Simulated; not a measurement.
# Stretching a chain: linear Ga chain

Runs of a linear Ga chain, by PBE; each point is a run of its own.

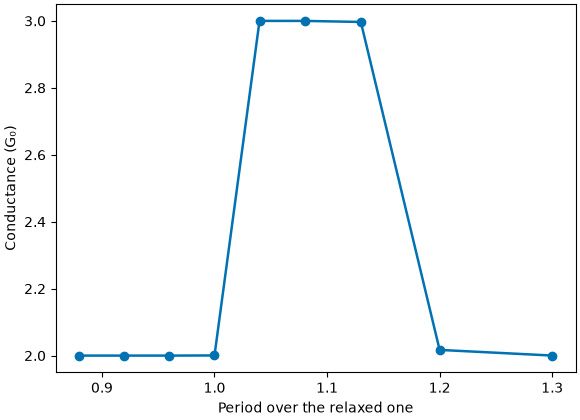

At the relaxed period the conductance is 2.00 G₀; squeezed to 0.88 of it the chain has 2.00 and drawn out to 1.30 it has 2.00. The sizes of the chain's magnetic moments add up to 0.0 μB a cell at 0.88 and 0.6 at 1.3. They change most between 1.13 and 1.2, from 0.1 to 0.6 μB, where the conductance goes from 3.00 to 2.02 G₀; runs started from other moments may change elsewhere. The atoms stay evenly spaced along the axis here, where a real chain might bend, pair up or break. The values count the open channels of a perfect chain, without contacts.

Values given without a source come from calculations.

Wall times in the study that this comes from, which may hold more runs than are used here (SCF and transmission, PBE, spin-polarised, Ga, 1 atom, cutoff 420 eV), all on 4 threads of Arm Neoverse V1, shared host:

| k-mesh | wall time |
| --- | --- |
| 1×1×40 | 20 s |
| 1×1×38 | 20 s |
| 1×1×37 | 18 s |
| 1×1×35 | 17 s |
| 1×1×34 | 17 s |
| 1×1×33 | 25 s |
| 1×1×31 | 23 s |
| 1×1×30 | 27 s |
| 1×1×27 | 14 s |
